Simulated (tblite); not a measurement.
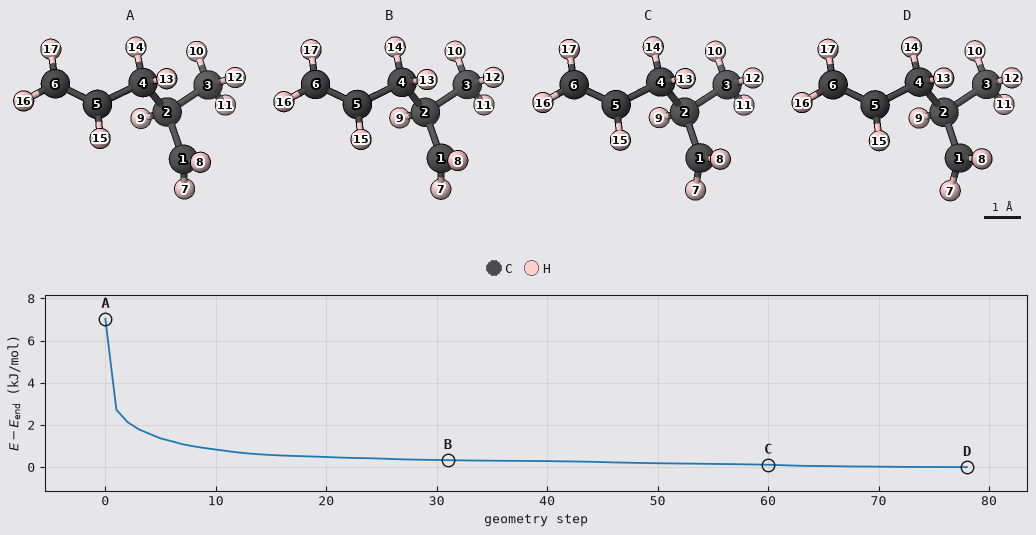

Frames of a relaxation of C₆H₁₁ (multiplicity 2), marked on the history of the run. A ball-and-stick model, seen at a tilt.

Level of theory: GFN2-xTB geometry optimisation, gas phase in tblite. 

**Describe the path.**

Over 78 geometry steps the energy falls by 7.03 kJ/mol. The largest move after the best rigid fit is that of H7, 0.40 Å. Largest moves by element: H 0.40 Å, C 0.07 Å. Among the contacts that change: C2–C3 1.514 → 1.542 Å, C1–C2 1.499 → 1.473 Å, C4–C5 1.514 → 1.493 Å, C2–H9 1.112 → 1.095 Å. Bond angles that change, for instance: C1–C2–H9 107.3° → 109.8°. From step 0 to 31: H7 moves most (0.11 Å), energy −6.70 kJ/mol. From step 31 to 60: H7 moves most (0.14 Å), energy −0.22 kJ/mol. From step 60 to 78: H7 moves most (0.15 Å), energy −0.11 kJ/mol.

The GFN2-xTB geometry optimisation behind this (17 atoms in its input) needed 0.29 s (wall time) on one thread of Arm Neoverse V2, with a peak memory of 0.18 GiB. The host was shared with other jobs.
